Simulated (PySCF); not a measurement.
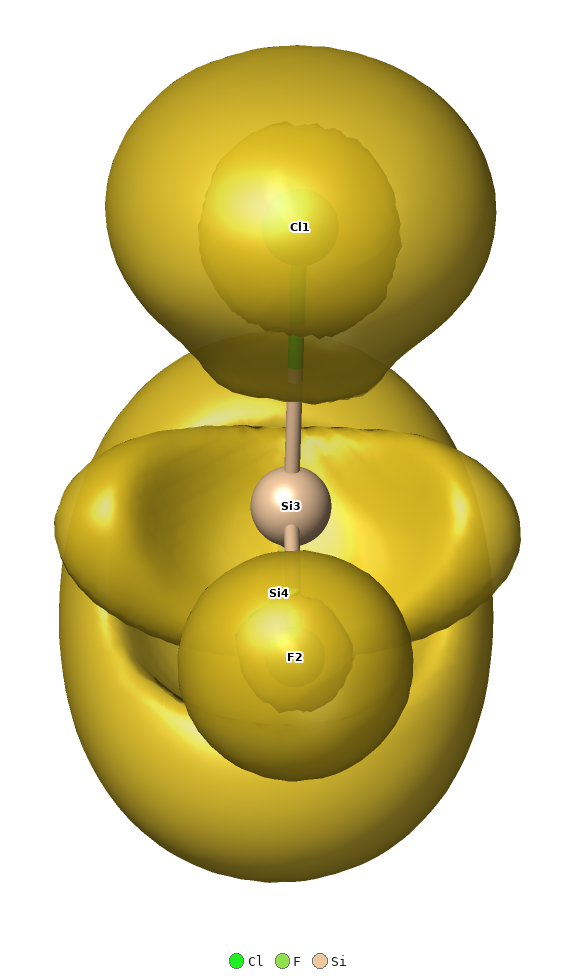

*ClFSi2 (SMILES F[Si](=[Si])Cl) (triplet). Isosurface of the ELF at 0.75 (yellow), seen at an oblique angle. Core shells and regions of very low density are left out.*

Geometry: PBE0-D3(BJ)/pcseg-1.

Computed with Gaussian-basis quantum chemistry of an isolated molecule with PySCF, energy and nuclear gradient, functional PBE0 (PySCF).

### Where are the electrons localised?

The surface consists of one region between bonded Si–Si atoms (shared pairs), one region on Cl in which the atom's valence shell and bonds are merged, one lobe on Si, pointing away from the bonds (non-bonding electrons) and one region wrapped around F (its lone pairs, merged into a ring or cap).

Values along some short contacts:
Si–F (1.63 Å): the ELF peaks at about 0.80 in the valence shell of F, 0.6 Å from its nucleus, and is about 0.50 at the midpoint. Si–Cl (2.05 Å): the ELF peaks at about 0.85 between the atoms (a polar covalent bond).

The PySCF run behind this (4 atoms in its input) took 4.2 min of wall time on 2 threads of Intel Xeon at 2.5 GHz (Skylake/Cascade Lake). The host was shared with other jobs.
